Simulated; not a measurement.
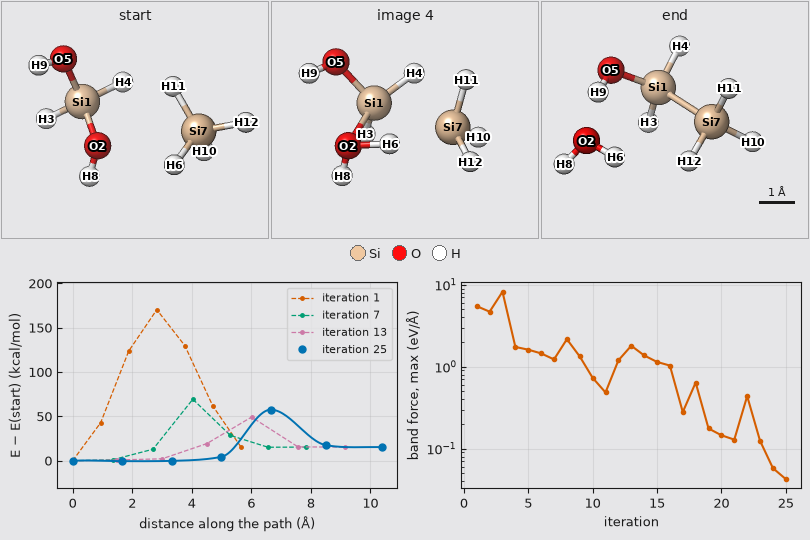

NEB run on Si$_{2}$H$_{8}$O$_{2}$, made up of SiH$_{4}$O$_{2}$ and SiH4. Images are numbered from 0 (start) to 6 (end). The plot follows the band through its iterations. A ball-and-stick model, seen at a tilt.

Level of theory: RKS PBE0-D4/def2-SVP.

Input file:
```yaml
crystal:
  periodic: [false, false, false]
  atoms:
    - {symbol: Si, position_ang: [-0.568360, -1.309015, 1.055476]}
    - {symbol: O, position_ang: [0.844136, -0.552959, 0.672714]}
    - {symbol: H, position_ang: [-0.222122, -2.584297, 1.744204]}
    - {symbol: H, position_ang: [-1.391457, -1.555885, -0.146506]}
    - {symbol: O, position_ang: [-1.482017, -0.328599, 1.990123]}
    - {symbol: H, position_ang: [1.664380, 1.907653, -1.009288]}
    - {symbol: Si, position_ang: [0.454869, 1.470259, -1.748326]}
    - {symbol: H, position_ang: [1.645750, -1.076416, 0.689895]}
    - {symbol: H, position_ang: [-1.092324, 0.020493, 2.792909]}
    - {symbol: H, position_ang: [0.661792, 0.112571, -2.311150]}
    - {symbol: H, position_ang: [-0.730706, 1.481167, -0.857099]}
    - {symbol: H, position_ang: [0.216156, 2.415230, -2.873051]}
basis:
  gaussian: {orbitals: def2-SVP}
hamiltonian: {xc: pbe0, dispersion: d4}
neb:
  images: 5
  climbing: true
  max_iterations: 25
  initial_path: idpp
  final_atoms:
    - {symbol: Si, position_ang: [-1.105147, -1.034193, -0.045578]}
    - {symbol: O, position_ang: [1.553209, 0.680808, 1.747099]}
    - {symbol: H, position_ang: [-0.353723, -2.299775, -0.304141]}
    - {symbol: H, position_ang: [-2.544279, -1.297419, -0.301669]}
    - {symbol: O, position_ang: [-0.962715, -0.525181, 1.505839]}
    - {symbol: H, position_ang: [1.794459, 0.994573, 0.870108]}
    - {symbol: Si, position_ang: [-0.304534, 0.573940, -1.564052]}
    - {symbol: H, position_ang: [2.311778, 0.189604, 2.071329]}
    - {symbol: H, position_ang: [-0.113081, -0.112037, 1.734499]}
    - {symbol: H, position_ang: [-0.305428, 0.063507, -2.962869]}
    - {symbol: H, position_ang: [-1.084053, 1.840608, -1.516902]}
    - {symbol: H, position_ang: [1.113614, 0.925765, -1.233763]}
```

Command:
```bash
dft run in.yaml --threads 4 --pin off --events-out ev --progress --plain --max-ram 9574MiB
```

Question: How did the profile develop, and is the result final?

Answer: The run is converged, with reservations. The band converged in 25 iterations. The largest component of the band force went from 5.5 to 0.043 eV/Å. The climbing image converged on the top of the path. Its curvatures weren't checked. The largest force component is 0.45 eV/Å at the start and 0.45 eV/Å at the end; an end with forces this large is no minimum, and the barrier measured from it can be far off. The first iteration put the highest image at 170.4 kcal/mol. Forward barrier 57.6 kcal/mol, backward barrier 42.2 kcal/mol, with image 4 at the top; the reaction energy is +15.4 kcal/mol. Image 1 lies below both ends, at −0.4 kcal/mol, so an end isn't at the bottom of its valley.

Limits of the set-up: the start holds two separate molecules, 3.0 Å apart at their closest, whose relative position is a soft coordinate.

Timing: the run behind this (12 atoms in its input) needed 2.8 min on 4 threads of Arm Neoverse V2. The host was shared, so the time is rough. The program was a development build.
